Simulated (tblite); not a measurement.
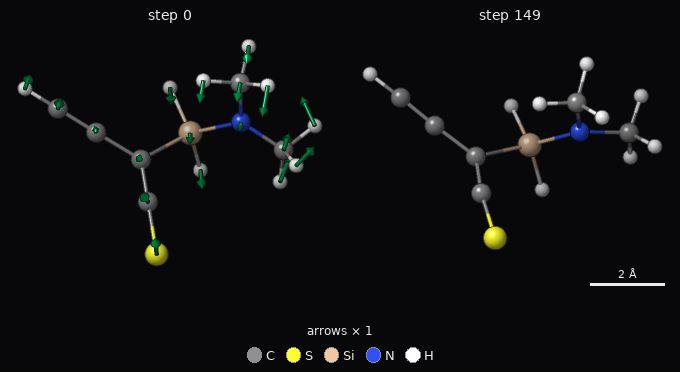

The structure of C6H9NSSi before (left) and after (right) a relaxation, at one scale. The green arrows give the displacements, at their true length.

Style: ball-and-stick. Shown face on.

All numbers below come from GFN2-xTB geometry optimisation, gas phase (tblite 0.8.0). 

### Summarise the run.

The largest move after the best rigid fit is that of an H atom, 0.95 Å. By element the largest moves are H 0.95 Å, S 0.71 Å, C 0.62 Å, Si 0.33 Å, N 0.27 Å. Some distances before and after: C–S 1.625 → 1.560 Å, C–Si 1.860 → 1.916 Å, C–N 1.389 → 1.442 Å, C–H 1.133 → 1.096 Å. Among the angles between lasting bonds that change: C–N–C 120.1° → 112.2°, C–C–S 178.5° → 172.2°, N–Si–H 112.5° → 106.2°. Among other motions, groups turn about N–Si by about 40°, C–N by about 25°. After 149 geometry steps the energy has fallen by 13.0 kcal/mol. The run took 1.5 s on 1 thread of Arm Neoverse V1, on a shared host.
